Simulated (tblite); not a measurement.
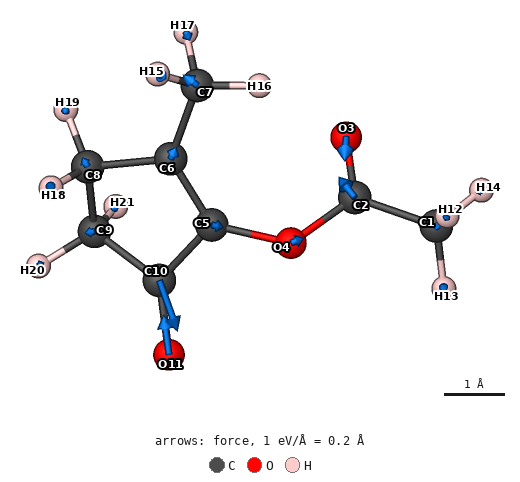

Starting geometry of C8H10O3 with the computed forces as blue arrows. The picture is a ball-and-stick view, seen at a tilt.

Computed with GFN2-xTB geometry optimisation, gas phase (tblite). 

Is this structure relaxed? If not, where do the atoms go?

It isn't relaxed: the largest force vector, on C10, is 4.61 eV/Å. The final displacements have little in common with the starting forces (cosine between the two patterns 0.14). Over 132 geometry steps the energy falls by 63.6 kJ/mol. H17 moves most after the best rigid fit: 0.93 Å. By element the largest moves are H 0.93 Å, O 0.76 Å, C 0.34 Å. Near-neighbour distances that change, for instance: C10–O11 1.259 → 1.205 Å, C7–H15 1.138 → 1.087 Å, C2–O4 1.391 → 1.344 Å, C9–C10 1.482 → 1.519 Å. Among the angles between lasting bonds that change: C8–C9–C10 99.7° → 105.7°, H12–C1–H13 114.0° → 108.1°, C1–C2–O4 115.9° → 110.1°. Among other motions, torsion angles change about C6–C7 by about 45°, C8–C9 by about 35°, C9–C10 by about 35°.

The GFN2-xTB geometry optimisation behind this (21 atoms in its input) took 1.2 s (wall time) on one thread of Arm Neoverse V1, with a peak memory of 0.18 GiB. The host was shared with other jobs, which can slow a run.
